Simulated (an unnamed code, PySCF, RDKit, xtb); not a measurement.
**C5H7F2NO: which of the isomers drawn lies lowest?**

Which of a sample of isomers of C5H7F2NO is the most stable in the gas at 298.15 K, and what are its properties? The sample is small against all isomers, and the most stable one of this formula need not be in it.

Plan: many cheap relaxations first (GFN2-xTB), then density-functional screening, relaxation at PBE-D3(BJ)/def2-SVP, vibrations (at GFN2-xTB) and a final energy. The numbers are computed, not measured.

### Step 1. Candidates

Isomers were taken from a list of plausible structures; this is a sample, not all of them. That gives 14 candidates.

Candidates are built by distance geometry, with a force field where one applies, in up to four conformers (letters a to d).

### Step 2. Search with GFN2-xTB

All 52 starts are relaxed the same way. One of them, c555a (taken from a list of plausible isomers, embedded by distance geometry and MMFF94), in full:

start.xyz reads:

```xyz
16
c555a
C     -1.287180     1.280921     1.818601
C     -0.657946     0.709692     0.765856
C     -0.444693    -0.791681     0.554242
C      1.322657    -2.373710     1.268285
C     -0.705399    -1.278275    -0.832284
F      0.094539    -0.608996    -1.716251
F     -2.029905    -0.930698    -1.234757
N      0.884781    -1.113647     1.063693
O      0.595837    -3.396847     1.045774
H     -1.357238     2.360571     1.834236
H     -1.712334     0.688060     2.593810
H     -0.195455     1.306614    -0.014647
H     -1.110195    -1.323618     1.274562
H      1.574668    -0.375169     1.180640
H      2.299399    -2.443934     1.598253
H     -0.573583    -2.321143    -0.964619
```

Run with:

```bash
$ xtb start.xyz --gfn 2 --opt
```

Standard output (excerpt; [...] marks lines left out):

```text
* xtb version 6.7.1
[...]
          :  # basis functions                  43          :
[...]
          :  # electrons                        52          :
[...]
          :  Hamiltonian                  GFN2-xTB          :
[...]
          :  net charge                          0          :
          :  unpaired electrons                  0          :
[...]
   *** convergence criteria satisfied after 12 iterations ***
[...]
   *** GEOMETRY OPTIMIZATION CONVERGED AFTER 24 ITERATIONS ***
[...]
   *** convergence criteria satisfied after 3 iterations ***
[...]
         ::                     SUMMARY                     ::
         :::::::::::::::::::::::::::::::::::::::::::::::::::::
         :: total energy             -30.698826890067 Eh    ::
         :: gradient norm              0.000609646989 Eh/a0 ::
         :: HOMO-LUMO gap              4.856291982048 eV    ::
         ::.................................................::
         :: SCC energy               -30.993733578308 Eh    ::
         :: -> isotropic ES            0.060759886906 Eh    ::
         :: -> anisotropic ES          0.002502164647 Eh    ::
         :: -> anisotropic XC         -0.002297611885 Eh    ::
         :: -> dispersion             -0.010711264551 Eh    ::
         :: repulsion energy           0.294906688241 Eh    ::
         :: add. restraining           0.000000000000 Eh    ::
         :: total charge               0.000000000000 e     ::
         :::::::::::::::::::::::::::::::::::::::::::::::::::::
[...]
        26        2.0000           -0.4193211             -11.4103 (HOMO)
        27                         -0.2408556              -6.5540 (LUMO)
[...]
          | TOTAL ENERGY              -30.698826890067 Eh   |
          | GRADIENT NORM               0.000609646989 Eh/α |
          | HOMO-LUMO GAP               4.856291982048 eV   |
           -------------------------------------------------
[...]
```

### Step 3. The minima found

52 of the 52 relaxations converged. 52 distinct structures remain, the lowest 22 here:

```
label  start               SMILES after     spin  energy (kcal/mol)
c109a  drawn       O=C1C[C@H](C(F)F)CN1  singlet                0.0
c109c  drawn       O=C1C[C@H](C(F)F)CN1  singlet                0.9
c109b  drawn       O=C1C[C@H](C(F)F)CN1  singlet                1.3
c109d  drawn       O=C1C[C@H](C(F)F)CN1  singlet                1.8
c019b  drawn  C[C@@]1(F)CNC(=O)[C@@H]1F  singlet                7.8
c019a  drawn  C[C@@]1(F)CNC(=O)[C@@H]1F  singlet                8.8
c432a  drawn            CCC(=O)NC=C(F)F  singlet               25.5
c348a  drawn          C/C(CC(F)F)=N\C=O  singlet               28.5
c348b  drawn          C/C(CC(F)F)=N\C=O  singlet               28.6
c348c  drawn          C/C(CC(F)F)=N\C=O  singlet               29.2
c348d  drawn          C/C(CC(F)F)=N\C=O  singlet               30.0
c495b  drawn            C=CN(C=O)CC(F)F  singlet               30.1
c039a  drawn             FC(F)OC1=CCNC1  singlet               30.6
c495a  drawn            C=CN(C=O)CC(F)F  singlet               30.6
c495c  drawn            C=CN(C=O)CC(F)F  singlet               30.7
c039b  drawn             FC(F)OC1=CCNC1  singlet               30.8
c432b  drawn            CCC(=O)NC=C(F)F  singlet               30.9
c495d  drawn            C=CN(C=O)CC(F)F  singlet               31.4
c039c  drawn             FC(F)OC1=CCNC1  singlet               32.5
c832a  drawn            C=CC(=O)NCC(F)F  singlet               32.7
c039d  drawn             FC(F)OC1=CCNC1  singlet               32.9
c832d  drawn            C=CC(=O)NCC(F)F  singlet               33.7
```

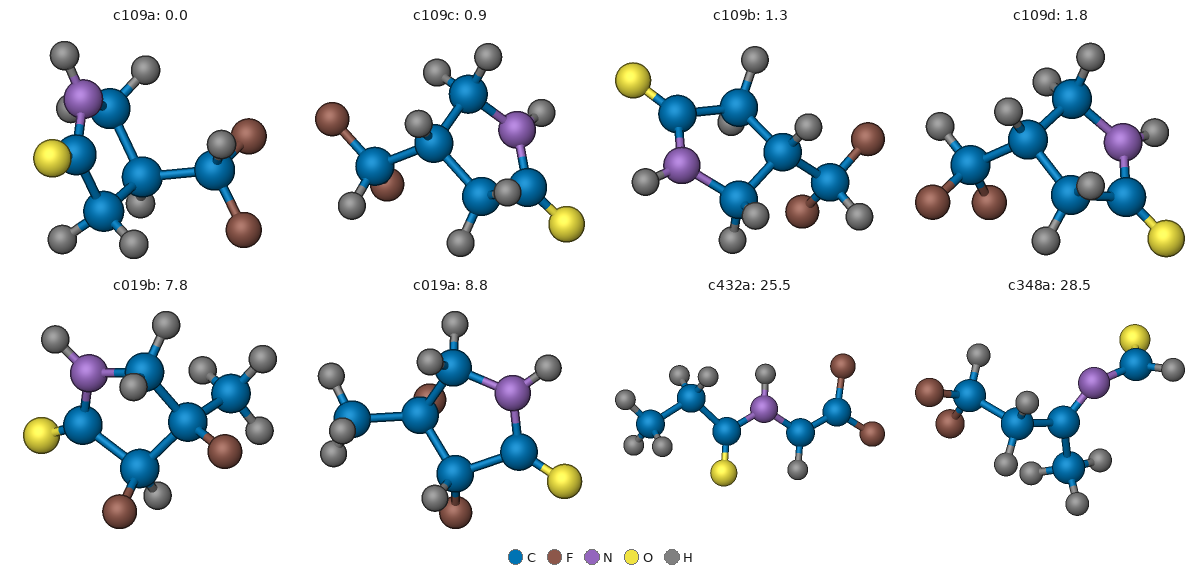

The 8 lowest minima that did not fall apart, with their GFN2-xTB energies in kcal/mol.

### Step 4. Single points on the low minima

A choice of the minima (the low ones first, few conformers of a pattern, up to a cap) and the lowest that fell apart get a single point at r2SCAN-D4/def2-SVP on the tight-binding geometry, and one at HF/STO-3G for comparison. The lowest singlets are also tried as triplets at the same geometry (label ending in t). Within 30 kcal/mol but not screened, among others: c109b, c109d, c348c, c348d. The first, c109a:

input.yaml reads:

```yaml
crystal:
  periodic: [false, false, false]
  atoms:
    - {symbol: C, position_ang: [-1.926642, 2.408510, -0.321787]}
    - {symbol: C, position_ang: [-0.409680, 2.305832, -0.189684]}
    - {symbol: C, position_ang: [-0.181447, 0.998831, 0.572571]}
    - {symbol: C, position_ang: [0.040468, -0.147481, -0.411368]}
    - {symbol: C, position_ang: [-1.498167, 0.788727, 1.338509]}
    - {symbol: F, position_ang: [0.166106, -1.326806, 0.246880]}
    - {symbol: F, position_ang: [1.195181, 0.024657, -1.094474]}
    - {symbol: N, position_ang: [-2.456255, 1.502547, 0.531711]}
    - {symbol: O, position_ang: [-2.548921, 3.146162, -1.042338]}
    - {symbol: H, position_ang: [0.075437, 2.326864, -1.163793]}
    - {symbol: H, position_ang: [-0.058953, 3.167093, 0.380520]}
    - {symbol: H, position_ang: [0.681774, 1.037092, 1.239272]}
    - {symbol: H, position_ang: [-0.774982, -0.254508, -1.143240]}
    - {symbol: H, position_ang: [-1.759736, -0.268950, 1.425107]}
    - {symbol: H, position_ang: [-1.432749, 1.214684, 2.347732]}
    - {symbol: H, position_ang: [-3.446582, 1.441627, 0.699720]}
basis:
  gaussian: {orbitals: def2-SVP}
scf: {lower_state_search: "off"}
hamiltonian: {xc: {name: r2SCAN}, dispersion: d4}
```

Run with:

```bash
$ dft run input.yaml --threads 4 --pin off --max-ram 7830MiB --events-out events.jsonl --progress --plain --runs-dir runs
```

Standard output (excerpt; [...] marks lines left out):

```text
Warning: RAYON_NUM_THREADS=4 ignored (pool sized by the plan → 4); use --threads N
Functional definition: r2SCAN
  name "r2SCAN"
[...]
1807 factors; their error is unknown
[...]
mean field -14252.58096793 eV, -523.7726898252 hartree, gradient 4.8e-6 eV, S^2 0.000000; 0 other end points of the search recorded, 0 dependent functions left out
reference -14252.58097714 eV, -523.7726901635 hartree; 35, 35 occupied and 126, 126 virtual orbitals, 1807 factors
Total energy: -14252.68554846 eV, -523.7765330887 hartree
Checks for a lower state left out: stability, starts, cluster_reference, orbital_swaps, neighbouring_geometries, increment
```

Wall time 2.5 s (4 threads of Arm Neoverse V1, shared host); peak memory 0.23 GiB.

Relative energies in kcal/mol, each column from its lowest structure that stays in one piece:

```
 label                     SMILES     spin  GFN2-xTB  HF/STO-3G  r2SCAN-D4/def2-SVP
 c109a       O=C1C[C@H](C(F)F)CN1  singlet       0.0        0.0                 0.0
 c109c       O=C1C[C@H](C(F)F)CN1  singlet       0.9        1.0                 0.2
 c019a  C[C@@]1(F)CNC(=O)[C@@H]1F  singlet       8.8        6.7                10.3
 c019b  C[C@@]1(F)CNC(=O)[C@@H]1F  singlet       7.8        7.4                10.6
 c432a            CCC(=O)NC=C(F)F  singlet      25.5       36.4                22.4
 c348b          C/C(CC(F)F)=N\C=O  singlet      28.6       49.3                28.5
 c348a          C/C(CC(F)F)=N\C=O  singlet      28.5       49.5                28.7
c109at       O=C1C[C@H](C(F)F)CN1  triplet         –          –               121.0
c019at  C[C@@]1(F)CNC(=O)[C@@H]1F  triplet         –          –               124.8
```

### Step 5. Relaxing the best candidates

3 candidates are relaxed at PBE-D3(BJ)/def2-SVP (chosen among the lowest in one piece, one conformer a pattern). The first, c109a:

Changes to input.yaml since step 4:

```diff
@@ -10,3 +10,3 @@
     - {symbol: F, position_ang: [1.195181, 0.024657, -1.094474]}
-    - {symbol: N, position_ang: [-2.456255, 1.502547, 0.531711]}
+    - {symbol: "N", position_ang: [-2.456255, 1.502547, 0.531711]}
     - {symbol: O, position_ang: [-2.548921, 3.146162, -1.042338]}
@@ -20,4 +20,10 @@
 basis:
-  gaussian: {orbitals: def2-SVP}
-scf: {lower_state_search: "off"}
-hamiltonian: {xc: {name: r2SCAN}, dispersion: d4}
+  gaussian:
+    orbitals: def2-SVP
+hamiltonian:
+  xc: {name: PBE}
+  dispersion: d3bj
+scf:
+  lower_state_search: off
+relax:
+  f_tol: 0.006
```

Run with:

```bash
$ dft run input.yaml --threads 4 --pin off --max-ram 7830MiB --events-out events.jsonl --progress --plain --runs-dir runs
```

Standard output (excerpt; [...] marks lines left out):

```text
Warning: RAYON_NUM_THREADS=4 ignored (pool sized by the plan → 4); use --threads N
[...]
Functional definition: PBE
  name "PBE"
[...]
1807 factors; their error is unknown
[...]
mean field -14244.07884011 eV, -523.4602423905 hartree, gradient 3.5e-6 eV, S^2 0.000000; 0 other end points of the search recorded, 0 dependent functions left out
[...]
reference -14244.07887240 eV, -523.4602435771 hartree; 35, 35 occupied and 126, 126 virtual orbitals, 1807 factors
[...]
Atom 12 at    -0.795400    -0.309277    -1.126858 Å, force    -0.000207     0.001237     0.001385 eV/Å
Atom 13 at    -1.752085    -0.293474     1.454329 Å, force    -0.000459     0.000084     0.000315 eV/Å
Atom 14 at    -1.428869     1.217215     2.363330 Å, force     0.000793    -0.000316    -0.000262 eV/Å
Atom 15 at    -3.478920     1.461157     0.680990 Å, force     0.004645    -0.001086    -0.001839 eV/Å
Dipole moment:    -0.060123    -0.227146     0.571258 e Å
Checks for a lower state left out: stability, starts, cluster_reference, orbital_swaps, neighbouring_geometries, increment
```

Run time: 14 s. Hardware: 4 threads of Arm Neoverse V1, shared host; peak memory 0.22 GiB.

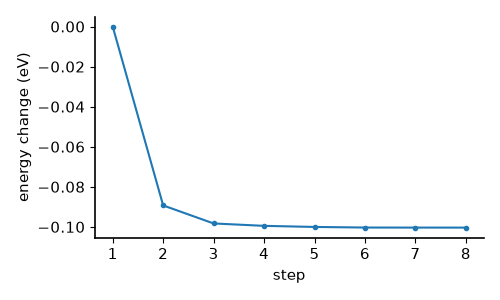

Energy along the run, all evaluated steps.

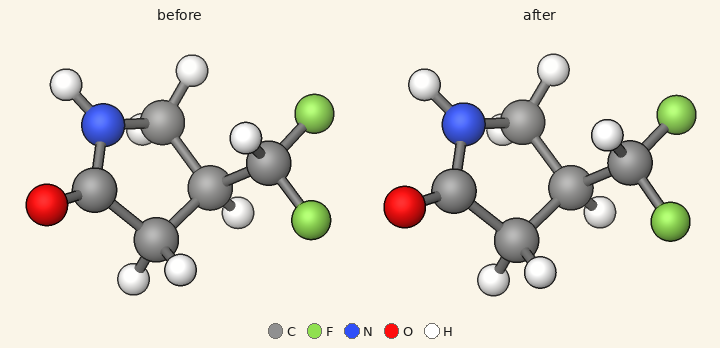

Before and after, at one scale.

After the run. Bond lengths: C1–C2 1.537 Å, C2–C3 1.536 Å, C3–C4 1.524 Å, C3–C5 1.549 Å, C4–F6 1.372 Å, C4–F7 1.368 Å, C1–N8 1.381 Å, C5–N8 1.451 Å, C1–O9 1.220 Å, C2–H10 1.106 Å, C2–H11 1.110 Å, C3–H12 1.108 Å, C4–H13 1.116 Å, C5–H14 1.110 Å, C5–H15 1.115 Å, N8–H16 1.021 Å. Some angles: C1–C2–C3 104.8°, C2–C1–N8 106.0°, C2–C1–O9 127.7°, N8–C1–O9 126.2°, C2–C3–C4 111.4°, C2–C3–C5 103.7°, C4–C3–C5 110.6°, C3–C4–F6 109.8°, C3–C4–F7 110.0°, F6–C4–F7 107.7°.

### Step 6. Ranking at PBE-D3(BJ)/def2-SVP

```
label     spin  r2SCAN-D4/def2-SVP (kcal/mol)  PBE-D3(BJ)/def2-SVP, relaxed (kcal/mol)   time
c109a  singlet                            0.0                                      0.0   14 s
c019a  singlet                           10.3                                      9.8   16 s
c432a  singlet                           22.4                                     20.2  9.9 s
```

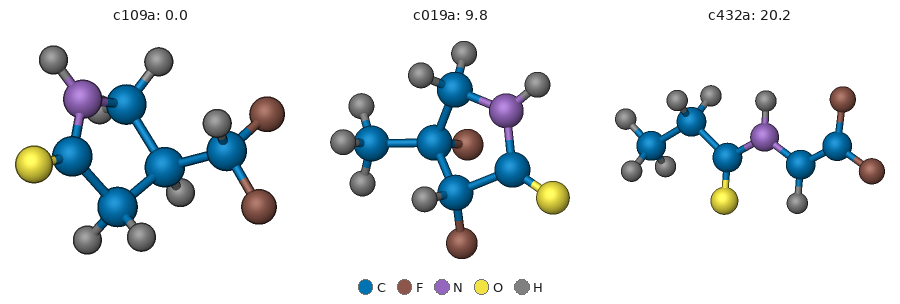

The relaxed structures, with energies at PBE-D3(BJ)/def2-SVP in kcal/mol.

### Step 7. Vibrations and thermal terms

The lowest few in one piece go on as finalists. In this search the thermal terms come from GFN2-xTB at its own nearest minimum. The first, c109a:

start.xyz reads:

```xyz
16
c109a
C     -1.933061     2.427435    -0.338264
C     -0.407138     2.309929    -0.191447
C     -0.185572     0.986723     0.557281
C      0.047873    -0.166932    -0.410406
C     -1.506533     0.782613     1.339817
F      0.211757    -1.335395     0.289114
F      1.190028     0.051561    -1.130637
N     -2.471639     1.484423     0.514398
O     -2.557822     3.201975    -1.044130
H      0.093930     2.361641    -1.176404
H     -0.052559     3.180204     0.399182
H      0.690863     1.005083     1.235044
H     -0.795400    -0.309277    -1.126858
H     -1.752085    -0.293474     1.454329
H     -1.428869     1.217215     2.363330
H     -3.478920     1.461157     0.680990
```

Run with:

```bash
$ xtb start.xyz --gfn 2 --ohess tight
```

Standard output (excerpt; [...] marks lines left out):

```text
[...]
         ::                     SUMMARY                     ::
         :::::::::::::::::::::::::::::::::::::::::::::::::::::
         :: total energy             -30.759123642465 Eh    ::
         :: gradient norm              0.000141772667 Eh/a0 ::
         :: HOMO-LUMO gap              5.203044044162 eV    ::
         ::.................................................::
         :: SCC energy               -31.022261721606 Eh    ::
         :: -> isotropic ES            0.064405372862 Eh    ::
         :: -> anisotropic ES          0.001685579683 Eh    ::
         :: -> anisotropic XC         -0.004869827105 Eh    ::
         :: -> dispersion             -0.010989507412 Eh    ::
         :: repulsion energy           0.263138079141 Eh    ::
         :: add. restraining           0.000000000000 Eh    ::
         :: total charge              -0.000000000000 e     ::
         :::::::::::::::::::::::::::::::::::::::::::::::::::::
[...]
          | TOTAL ENERGY              -30.759123642465 Eh   |
          | TOTAL ENTHALPY            -30.630234697664 Eh   |
          | TOTAL FREE ENERGY         -30.673138750141 Eh   |
          | GRADIENT NORM               0.000141758708 Eh/α |
[...]
```

### Step 8. Thermal terms of the finalists

As xtb prints them, at 298.15 K, with its own treatment of low modes:

```
label                     SMILES     spin  lowest mode (cm⁻¹)  zero-point (kcal/mol)  G − E (kcal/mol)
c109a       O=C1C[C@H](C(F)F)CN1  singlet                  65                   75.1              54.0
c019a  C[C@@]1(F)CNC(=O)[C@@H]1F  singlet                  50                   74.3              53.4
c432a            CCC(=O)NC=C(F)F  singlet                  33                   73.1              50.5
```

### Step 9. Energies at the top level

Each finalist gets a single point at CCSD(T)/def2-SVP + MP2/def2-TZVPP - MP2/def2-SVP.

c109a, CCSD(T)/def2-SVP:

input.yaml reads:

```yaml
crystal:
  periodic: [false, false, false]
  atoms:
    - {symbol: C, position_ang: [-1.933061, 2.427435, -0.338264]}
    - {symbol: C, position_ang: [-0.407138, 2.309929, -0.191447]}
    - {symbol: C, position_ang: [-0.185572, 0.986723, 0.557281]}
    - {symbol: C, position_ang: [0.047873, -0.166932, -0.410406]}
    - {symbol: C, position_ang: [-1.506533, 0.782613, 1.339817]}
    - {symbol: F, position_ang: [0.211757, -1.335395, 0.289114]}
    - {symbol: F, position_ang: [1.190028, 0.051561, -1.130637]}
    - {symbol: N, position_ang: [-2.471639, 1.484423, 0.514398]}
    - {symbol: O, position_ang: [-2.557822, 3.201975, -1.044130]}
    - {symbol: H, position_ang: [0.093930, 2.361641, -1.176404]}
    - {symbol: H, position_ang: [-0.052559, 3.180204, 0.399182]}
    - {symbol: H, position_ang: [0.690863, 1.005083, 1.235044]}
    - {symbol: H, position_ang: [-0.795400, -0.309277, -1.126858]}
    - {symbol: H, position_ang: [-1.752085, -0.293474, 1.454329]}
    - {symbol: H, position_ang: [-1.428869, 1.217215, 2.363330]}
    - {symbol: H, position_ang: [-3.478920, 1.461157, 0.680990]}
basis:
  gaussian:
    orbitals: def2-SVP
correlation:
  method: ccsd_t
  frozen_orbitals: {F: 1, "N": 1, O: 1, H: 0, C: 1}
```

Run with:

```bash
$ dft run input.yaml --threads 4 --pin off --max-ram 7830MiB --events-out events.jsonl --progress --plain --runs-dir runs
```

Standard output (excerpt; [...] marks lines left out):

```text
Warning: RAYON_NUM_THREADS=4 ignored (pool sized by the plan → 4); use --threads N
Functional definition: HF
  name "HF"
[...]
1622 factors; integrals over basis functions are off by at most 1.5e-3 eV
[...]
mean field -14183.24199048 eV, -521.2245294034 hartree, gradient 1.2e-6 eV, S^2 0.000000; 0 other end points of the search recorded, 0 dependent functions left out
9 core orbitals not correlated: weight in the atoms' cores, before any rotation towards them, 1.000 or more for the frozen orbitals, at most 0.000 for the correlated occupied ones
reference -14183.24199048 eV, -521.2245294034 hartree; 26, 26 occupied and 126, 126 virtual orbitals, 1622 factors
second order -37.64799103 eV of doubles, -0.00000000 eV of singles
cycle   1  -37.94864452 eV  change   -3.0e-1 eV  update   1.4e-1
[...]
cycle   9  -39.09874819 eV  change   -2.5e-5 eV  update   4.3e-5
perturbative correction -1.17377473 eV, -0.0431354258 hartree
Total energy: -14223.51451340 eV, -522.7045173232 hartree
```

Run time: 83 s. Hardware: 4 threads of Arm Neoverse V1, shared host; peak memory 2 GiB.

### Step 10. c109a at MP2/def2-TZVPP

Changes to input.yaml since step 9:

```diff
@@ -20,6 +20,3 @@
 basis:
-  gaussian:
-    orbitals: def2-SVP
-correlation:
-  method: ccsd_t
-  frozen_orbitals: {F: 1, "N": 1, O: 1, H: 0, C: 1}
+  gaussian: {orbitals: def2-TZVPP}
+correlation: {method: mp2, frozen_orbitals: {F: 1, "N": 1, O: 1, H: 0, C: 1}}
```

Run with:

```bash
$ dft run input.yaml --threads 4 --pin off --max-ram 7830MiB --events-out events.jsonl --progress --plain --runs-dir runs
```

Standard output (excerpt; [...] marks lines left out):

```text
Warning: RAYON_NUM_THREADS=4 ignored (pool sized by the plan → 4); use --threads N
[... 2 set-up lines as earlier in the session ...]
[...]
2337 factors; integrals over basis functions are off by at most 9.9e-4 eV
[...]
mean field -14199.97565529 eV, -521.8394802426 hartree, gradient 6.1e-6 eV, S^2 0.000000; 0 other end points of the search recorded, 0 dependent functions left out
9 core orbitals not correlated: weight in the atoms' cores, before any rotation towards them, 1.000 or more for the frozen orbitals, at most 0.000 for the correlated occupied ones
reference -14199.97565529 eV, -521.8394802426 hartree; 26, 26 occupied and 342, 342 virtual orbitals, 2337 factors
second order -47.54910354 eV of doubles, -0.00000000 eV of singles
Total energy: -14247.52475883 eV, -523.5868775677 hartree
```

Wall time 14 s (4 threads of Arm Neoverse V1, shared host); peak memory 1.6 GiB.

### Step 11. c019a at CCSD(T)/def2-SVP

input.yaml reads:

```yaml
crystal:
  periodic: [false, false, false]
  atoms:
    - {symbol: C, position_ang: [-0.283445, 1.740156, -1.335064]}
    - {symbol: C, position_ang: [-0.587278, 0.685061, -0.292784]}
    - {symbol: C, position_ang: [-0.259692, -0.773746, -0.680892]}
    - {symbol: C, position_ang: [0.000977, -0.584144, 1.681963]}
    - {symbol: C, position_ang: [0.141436, 0.822036, 1.054283]}
    - {symbol: F, position_ang: [-1.958786, 0.737462, -0.005653]}
    - {symbol: F, position_ang: [-0.360634, 1.817985, 1.844958]}
    - {symbol: "N", position_ang: [-0.132057, -1.432886, 0.607099]}
    - {symbol: O, position_ang: [0.045501, -0.877604, 2.861987]}
    - {symbol: H, position_ang: [0.792024, 1.747947, -1.598810]}
    - {symbol: H, position_ang: [-0.557677, 2.734739, -0.933457]}
    - {symbol: H, position_ang: [-0.875376, 1.556237, -2.253374]}
    - {symbol: H, position_ang: [0.675791, -0.824462, -1.284631]}
    - {symbol: H, position_ang: [-1.090478, -1.186152, -1.289437]}
    - {symbol: H, position_ang: [-0.197276, -2.443058, 0.740023]}
    - {symbol: H, position_ang: [1.227429, 1.008807, 0.874345]}
basis:
  gaussian:
    orbitals: def2-SVP
correlation:
  method: ccsd_t
  frozen_orbitals: {F: 1, "N": 1, O: 1, H: 0, C: 1}
```

Run with:

```bash
$ dft run input.yaml --threads 4 --pin off --max-ram 7830MiB --events-out events.jsonl --progress --plain --runs-dir runs
```

Standard output (excerpt; [...] marks lines left out):

```text
Warning: RAYON_NUM_THREADS=4 ignored (pool sized by the plan → 4); use --threads N
[... 2 set-up lines as earlier in the session ...]
[...]
1623 factors; integrals over basis functions are off by at most 1.4e-3 eV
[...]
mean field -14182.77159876 eV, -521.2072428267 hartree, gradient 1.1e-6 eV, S^2 0.000000; 0 other end points of the search recorded, 0 dependent functions left out
9 core orbitals not correlated: weight in the atoms' cores, before any rotation towards them, 1.000 or more for the frozen orbitals, at most 0.000 for the correlated occupied ones
reference -14182.77159876 eV, -521.2072428267 hartree; 26, 26 occupied and 126, 126 virtual orbitals, 1623 factors
second order -37.65843422 eV of doubles, -0.00000000 eV of singles
cycle   1  -37.97440224 eV  change   -3.2e-1 eV  update   1.5e-1
[...]
cycle   9  -39.13936383 eV  change   -2.2e-5 eV  update   5.3e-5
perturbative correction -1.18022620 eV, -0.0433725127 hartree
Total energy: -14223.09118879 eV, -522.6889604306 hartree
```

Wall time 86 s (4 threads of Arm Neoverse V1, shared host); peak memory 2 GiB.

(Part 1 of 2 ends here.)
